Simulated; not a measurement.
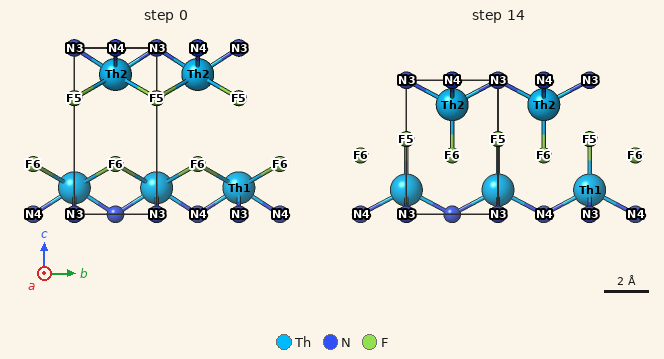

The structure of solid ThNF (built on the PbFCl type) (coarse preliminary run) before (left) and after (right) a relaxation, at one scale.

Style: ball-and-stick. Shown: the cell of the calculation, repeated 1 × 2 × 1 with one cell outlined, along the a axis.

Case: volume 18.092 Å^3/atom.

Method: DFT PBEsol, scalar-relativistic, plane waves, PAW. Set-up: plane-wave cutoff 420 eV; k-point mesh 6 × 6 × 4; occupations gaussian; smearing width 0.05 eV; no spin polarisation; cell relaxed at fixed volume; force threshold 0.04 eV/Å; at most 40 steps.

### Describe what moved and what it gained.

The energy falls by 166 meV per atom in 10 accepted moves (14 points after the start). Largest force component: 1.4 eV/Å at the start, 0.011 eV/Å at the end. Pressure: 4.18 GPa at the start and −7.29 GPa at the end. The line search rejected the trial steps at points 1, 9 of the run. The SCF was repeated twice at an unchanged geometry on a basis and grid sized afresh for the cell, which shifted the energy by 22.8 meV per atom at most. The largest moves relative to the cell, 0.84 Å, are those of F5 and F6. F6 goes along +c. By element the largest moves are F 0.84 Å, Th 0.14 Å. N stays in place. The drawn cell changes at constant volume: a = b 3.772 → 4.202 Å (+11.4 %), c 7.629 → 6.147 Å (−19.4 %). Among the contacts that change: Th1–F5 4.108 → 2.331 Å, Th1–F6 2.881 → 3.367 Å, Th1–N3 2.244 → 2.379 Å. New bonds form: Th1–F5 (4.11 → 2.33 Å), Th2–F6 (4.11 → 2.33 Å). Among the angles between lasting bonds that change: N3–Th1–N3 114.4° → 124.1°, Th1–N3–Th1 114.4° → 124.1°, Th1–N3–Th2 107.1° → 102.7°. The space group stays P4/nmm (No. 129).

Run time: the PBEsol fixed-volume relaxation behind this (6 atoms in its input) took 71 s of wall time on 4 threads (processor not recorded). The program was a development build.
